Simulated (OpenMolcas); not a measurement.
# Excited-state calculation, with input and output: AlF4 (charge −1) (part 1 of 3)

AlF4, charge −1, SMILES [F][Al-]([F])([F])[F], computed with RASSCF/ANO-XS-VDZP, DKH2 (OpenMolcas 26.06).

The geometry comes from this level: PBE0-D4/def2-TZVPD.

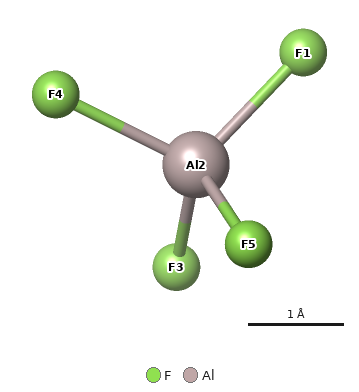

The input geometry (ball-and-stick view, seen on its broad side; atoms are numbered from 1 in the order of the input). Sticks mark near contacts.

## Input file
```
* AlF4 RASSCF
>>> EXPORT MOLCAS_PRINT=2

&GATEWAY
 COORD
 5
 bohr
 F     -0.19180720    -0.55557948     3.13694537
 Al     0.00000000     0.00000000     0.00000000
 F     -2.53790219     1.69281666    -0.93768210
 F      0.06519555    -2.77770843    -1.57036241
 F      2.66432486     1.64047125    -0.62890085
 BASIS=ANO-XS-VDZP
 GROUP=NoSym
 RICD

&SEWARD
 RELATIVISTIC=R02E00

&RASSCF
 FILEORB=$CurrDir/step2.RasOrb
 SPIN=1
 NACTEL=6 2 2
 INACTIVE=22
 RAS1=2
 RAS2=3
 RAS3=1
 CIROOT=5 5 1
 ORBLISTING=Nothing
 ORBAPPEAR=Compact
```

Launch command:
```bash
export MOLCAS_MEM=1860
pymolcas step9.input > step9.log
```

## Output
```
--- Start Module: gateway ---

                                              &GATEWAY

                       available to each process: 1.9 GB of memory, 1 thread

++    Symmetry information:
      ---------------------

                    Character Table for C1

                             E
                    a        1  x, y, xy, Rz, z, xz, Ry, yz, Rx, I
--

++    Basis set information:
      ----------------------

      Basis set label: F.ANO-XS...3S2P1D.

      Electronic valence basis set:
      ------------------
      Associated Effective Charge   9.000000 au
      Associated Actual Charge      9.000000 au
      Nuclear Model: Finite nucleus - Gaussian distribution
        Gaussian exponent, Xi/bohr**(-2):  5.35469E+08

      Shell  nPrim  nBasis  Cartesian Spherical Contaminant
         s       8       3        X
         p       4       2        X
         d       1       1                 X

      Basis set label: AL.ANO-XS...4S3P1D.

      Electronic valence basis set:
      ------------------
      Associated Effective Charge  13.000000 au
      Associated Actual Charge     13.000000 au
      Nuclear Model: Finite nucleus - Gaussian distribution
        Gaussian exponent, Xi/bohr**(-2):  4.43360E+08

      Shell  nPrim  nBasis  Cartesian Spherical Contaminant
         s      11       4        X
         p       7       3        X
         d       1       1                 X

      Basis set label: F.ANO-XS...3S2P1D.

      Electronic valence basis set:
      ------------------
      Associated Effective Charge   9.000000 au
      Associated Actual Charge      9.000000 au
      Nuclear Model: Finite nucleus - Gaussian distribution
        Gaussian exponent, Xi/bohr**(-2):  5.35469E+08

      Shell  nPrim  nBasis  Cartesian Spherical Contaminant
         s       8       3        X
         p       4       2        X
         d       1       1                 X
--

++    Molecular structure info:
      -------------------------

                    ************************************************
                    **** Cartesian Coordinates / bohr, angstrom ****
                    ************************************************

     Center  Label                x              y              z                     x              y              z
        1      F1              -0.191807      -0.555579       3.136945             -0.101500      -0.294000       1.660000
        2      AL2              0.000000       0.000000       0.000000              0.000000       0.000000       0.000000
        3      F3              -2.537902       1.692817      -0.937682             -1.343000       0.895800      -0.496200
        4      F4               0.065196      -2.777708      -1.570362              0.034500      -1.469900      -0.831000
        5      F5               2.664325       1.640471      -0.628901              1.409900       0.868100      -0.332800

                    ***************************************
                    *    InterNuclear Distances / bohr    *
                    ***************************************

               1 F1            2 AL2           3 F3            4 F4            5 F5
    1 F1       0.000000
    2 AL2      3.191533        0.000000
    3 F3       5.211721        3.191524        0.000000
    4 F4       5.211780        3.191544        5.211717        0.000000
    5 F5       5.211691        3.191440        5.211646        5.211730        0.000000

                    *******************************************
                    *    InterNuclear Distances / angstrom    *
                    *******************************************

               1 F1            2 AL2           3 F3            4 F4            5 F5
    1 F1       0.000000
    2 AL2      1.688887        0.000000
    3 F3       2.757924        1.688882        0.000000
    4 F4       2.757955        1.688892        2.757922        0.000000
    5 F5       2.757908        1.688837        2.757884        2.757929        0.000000
--

            Nuclear Potential Energy            239.89050612 au

--- Stop Module: gateway /rc=_RC_ALL_IS_WELL_ ---

--- Start Module: seward ---

                                              &SEWARD

                       available to each process: 1.9 GB of memory, 1 thread

               SEWARD will generate:
                  Multipole Moment integrals up to order  2
                  Kinetic Energy integrals
                  Nuclear Attraction integrals (finite nuclei - Gaussian type)
                  One-Electron Hamiltonian integrals
                  Velocity integrals
                  Relativistic Douglas-Kroll-Hess integrals:
                    - Parametrization         : EXP
                    - DKH order of Hamiltonian: 2
                    - DKH order of Properties : 0
                         - multipole moment operators
                         - electric potential operators
                         - contact operators
                  Orbital angular momentum around ( -0.0000   0.0000   0.0000 )
                  Velocity quadrupole around ( -0.0000   0.0000   0.0000 )
                  RI decomposed two-electron repulsion integrals stored Cholesky style
                   - acCD auxiliary basis
                   - CD Threshold:   1.00E-04

                   Integrals are discarded if absolute value <: 1.00E-14
                   Integral cutoff threshold is set to       <: 1.00E-16

            Nuclear Potential Energy            239.89050612 au

      Basis set specifications :
      Symmetry species         a
      Basis functions           74

--- Stop Module: seward /rc=_RC_ALL_IS_WELL_ ---

--- Start Module: rasscf ---

                                              &RASSCF

                       available to each process: 1.9 GB of memory, 1 thread

      Header of the ONEINT file:
      --------------------------

      OrdInt status: non-squared

      Cartesian coordinates in angstrom:
      -----------------------------------------------------
      No.  Label        X            Y            Z
      -----------------------------------------------------
       1   F1        -0.10150000  -0.29400000   1.66000000
       2   AL2        0.00000000   0.00000000   0.00000000
       3   F3        -1.34300000   0.89580000  -0.49620000
       4   F4         0.03450000  -1.46990000  -0.83100000
       5   F5         1.40990000   0.86810000  -0.33280000
      -----------------------------------------------------
      Nuclear repulsion energy =  239.89050612

++    Wave function specifications:
      -----------------------------

      Number of closed shell electrons          44
      Number of electrons in active shells       6
      Max number of holes in RAS1 space          2
      Max nr of electrons in RAS3 space          2
      Number of inactive orbitals               22
      Number of active orbitals                  6
      Number of secondary orbitals              46
      Spin quantum number                      0.0
      State symmetry                             1
--

++    Orbital specifications:
      -----------------------

      Symmetry species                           1
                                                 a
      Frozen orbitals                            0
      Inactive orbitals                         22
      Active orbitals                            6
      RAS1 orbitals                              2
      RAS2 orbitals                              3
      RAS3 orbitals                              1
      Secondary orbitals                        46
      Deleted orbitals                           0
      Number of basis functions                 74
--

++    CI expansion specifications:
      ----------------------------

      Number of CSFs                           125
      Number of spin combinations              152
      Number of determinants                   288
      Number of root(s) required                 5
      Root chosen for geometry opt.              5
      CI roots used                              1     2     3     4     5
      weights                                0.200 0.200 0.200 0.200 0.200
      highest root included in the CI            5
      max. size of the explicit Hamiltonian    125
--

++    Optimization specifications:
      ----------------------------

      RASSCF algorithm: LK RI/DF
      Maximum number of macro iterations       200
      Maximum number of SX iterations          100
      Threshold for RASSCF energy            1.000E-08
      Threshold for max MO rotation          1.000E-01
      Threshold for max BLB element          1.000E-04
      Level shift parameter                  5.000E-01
      Make Quasi-Newton update
--

      The MO-coefficients are taken from the file:
      step2.RasOrb
      Title: RASSCF average (pseudo-natural) orbitals

      Total molecular charge   -1.00

      ************************************************************************************************************************
      *                                            Wave function control section                                             *
      ************************************************************************************************************************

                                         RASSCF iterations: Energy and convergence statistics
                                         ----------------------------------------------------

          iter iter root      energy       change     param      element    value   shift minimum  type update hh:mm:ss
 Nr of preliminary CI iterations:   1
        1   1    7    0  -640.46935967    0.00E+00   1.89E-02   24  27 1  2.95E-03*  0.51   0.00    SX    NO    0:00:00
        2   1    7    0  -640.46940469   -4.50E-05*  7.08E-03   24  27 1  2.97E-03*  0.51   0.00    SX    NO    0:00:00
        3   1    7    0  -640.46941740   -1.27E-05* -3.00E-03   24  27 1  3.01E-03*  0.51   0.00    SX    NO    0:00:00
        4   1    7    0  -640.46942518   -7.78E-06* -1.42E-03   24  27 1  3.05E-03*  0.51   0.00    SX    NO    0:00:00
        5   1    7    0  -640.46943181   -6.63E-06* -5.02E-02   24  27 1  3.09E-03*  0.51   2.50    QN   YES    0:00:00
        6   1    9    0  -640.46957855   -1.47E-04* -7.91E-02   10  51 1  1.61E-02*  0.51   1.34    QN   YES    0:00:00
        7   1   12    0  -640.46949563    8.29E-05*  1.97E-02   10  51 1  1.03E-02*  0.50   0.31    SX   YES    0:00:00
        8   1   12    0  -640.46974323   -2.48E-04*  2.72E-02   10  51 1 -1.92E-02*  0.49   2.50    LS   YES    0:00:00
        9   1   11    0  -640.46990730   -1.64E-04* -4.96E-02   10  51 1 -2.73E-02*  0.49   1.28    QN   YES    0:00:00
       10   1   13    0  -640.47025532   -3.48E-04* -1.68E-01*  10  51 1 -1.17E-02*  0.48   2.12    QN   YES    0:00:00
       11   1   16    0  -640.47001790    2.37E-04* -5.42E-02   24  41 1  2.48E-02*  0.46   0.45    LS   YES    0:00:00
       12   1   15    0  -640.47041269   -3.95E-04* -9.57E-02   10  51 1 -3.84E-02*  0.46   1.53    QN   YES    0:00:00
       13   1   13    0  -640.47049962   -8.69E-05* -4.59E-02   10  51 1 -1.98E-02*  0.48   0.44    LS   YES    0:00:00
       14   1   14    0  -640.47062661   -1.27E-04* -1.66E-01*  24  41 1  4.83E-03*  0.47   1.18    QN   YES    0:00:00
       15   1   17    0  -640.46791658    2.71E-03* -8.34E-02   24  41 1  4.09E-02*  0.46   0.05    LS   YES    0:00:00
       16   1   16    0  -640.47005404   -2.14E-03*  6.87E-02   10  51 1 -5.65E-02*  0.46   1.81    QN   YES    0:00:00
       17   1   14    0  -640.47073274   -6.79E-04* -7.27E-03   10  51 1 -1.79E-02*  0.47   0.87    QN   YES    0:00:00
       18   1   14    0  -640.47076746   -3.47E-05* -8.29E-02   24  41 1 -4.96E-03*  0.47   2.50    QN   YES    0:00:00
       19   1   16    0  -640.47058187    1.86E-04* -3.31E-02    2  51 1 -2.03E-02*  0.47   0.35    LS   YES    0:00:00
       20   1   15    0  -640.47080804   -2.26E-04*  9.69E-03   10  51 1 -8.53E-03*  0.47   1.54    QN   YES    0:00:00
       21   1   13    0  -640.47090072   -9.27E-05* -1.28E-02   23  28 1  2.71E-03*  0.47   1.15    QN   YES    0:00:00
       22   1   13    0  -640.47093213   -3.14E-05* -1.82E-02   23  28 1  2.69E-03*  0.47   2.50    LS   YES    0:00:00
       23   1   14    0  -640.47095689   -2.48E-05* -1.52E-02   10  51 1  3.60E-03*  0.48   1.41    QN   YES    0:00:00
       24   1   14    0  -640.47098396   -2.71E-05* -1.57E-02   10  51 1  3.98E-03*  0.48   1.80    QN   YES    0:00:00
       25   1   14    0  -640.47102067   -3.67E-05* -1.21E-02   24  41 1  4.84E-03*  0.49   1.76    QN   YES    0:00:00
       26   1   14    0  -640.47105606   -3.54E-05* -1.69E-02   10  51 1  6.08E-03*  0.50   2.50    LS   YES    0:00:00
       27   1   14    0  -640.47105457    1.49E-06* -7.70E-03   10  51 1  9.68E-03*  0.51   0.44    QN   YES    0:00:00
       28   1   14    0  -640.47107296   -1.84E-05* -1.25E-02   10  51 1  1.10E-02*  0.50   1.97    QN   YES    0:00:00
       29   1   12    0  -640.47108880   -1.58E-05*  4.27E-03   10  51 1  9.60E-03*  0.50   1.09    QN   YES    0:00:00
       30   1   12    0  -640.47109570   -6.90E-06* -1.56E-03   10  51 1  9.85E-03*  0.50   2.50    SX   YES    0:00:00
       31   1   12    0  -640.47112153   -2.58E-05* -1.90E-02   10  51 1  2.44E-03*  0.50   1.29    QN   YES    0:00:00
       32   1   12    0  -640.47114188   -2.04E-05* -6.91E-03    2  51 1  1.39E-03*  0.51   1.18    QN   YES    0:00:00
       33   1   12    0  -640.47114513   -3.25E-06* -8.03E-03   10  51 1  8.93E-04*  0.51   2.50    QN   YES    0:00:00
       34   1   11    0  -640.47114859   -3.46E-06*  3.02E-03    2  51 1 -5.51E-04*  0.51   1.10    QN   YES    0:00:00
       35   1   12    0  -640.47115108   -2.49E-06*  2.09E-02    2  51 1 -4.13E-04*  0.51   2.50    QN   YES    0:00:00
       36   1   12    0  -640.47116181   -1.07E-05*  1.52E-02   10  39 1  8.49E-04*  0.51   1.73    QN   YES    0:00:00
       37   1   13    0  -640.47116947   -7.67E-06*  2.12E-02   10  51 1 -1.61E-03*  0.51   2.50    LS   YES    0:00:00
       38   1   14    0  -640.47117307   -3.59E-06*  2.87E-02   10  51 1 -3.29E-03*  0.51   2.50    LS   YES    0:00:00
       39   1   14    0  -640.47116457    8.50E-06*  1.13E-02   10  51 1 -5.59E-03*  0.51   0.03    QN   YES    0:00:00
       40   1   14    0  -640.47118252   -1.79E-05*  1.06E-02   10  51 1 -5.87E-03*  0.51   2.24    QN   YES    0:00:00
       41   1   12    0  -640.47120197   -1.94E-05* -3.20E-02   10  51 1  4.96E-03*  0.51   0.68    QN   YES    0:00:00
       42   1   13    0  -640.47122649   -2.45E-05* -4.24E-02   10  51 1  4.57E-03*  0.51   2.50    LS   YES    0:00:00
       43   1   13    0  -640.47124389   -1.74E-05* -5.40E-02   10  51 1  1.09E-03*  0.51   2.50    LS   YES    0:00:00
       44   1   14    0  -640.47123907    4.82E-06* -8.31E-03   10  51 1 -3.41E-03*  0.51   0.30    QN   YES    0:00:00
       45   1   14    0  -640.47126191   -2.28E-05* -7.27E-02   10  51 1 -3.48E-03*  0.51   1.81    QN   YES    0:00:00
       46   1   14    0  -640.47130437   -4.25E-05* -4.26E-02   10  51 1  1.19E-02*  0.51   0.79    QN   YES    0:00:00
       47   1   14    0  -640.47132996   -2.56E-05* -5.53E-02   10  51 1  5.05E-03*  0.51   2.50    LS   YES    0:00:00
       48   1   13    0  -640.47133407   -4.11E-06* -1.92E-02   25  41 1 -2.09E-03*  0.51   0.47    QN   YES    0:00:00
```

The OpenMolcas run behind this (5 atoms in its input) needed 20 s of wall time on one thread of Intel Xeon 6975P-C (Granite Rapids). The host was shared, so the time is rough.
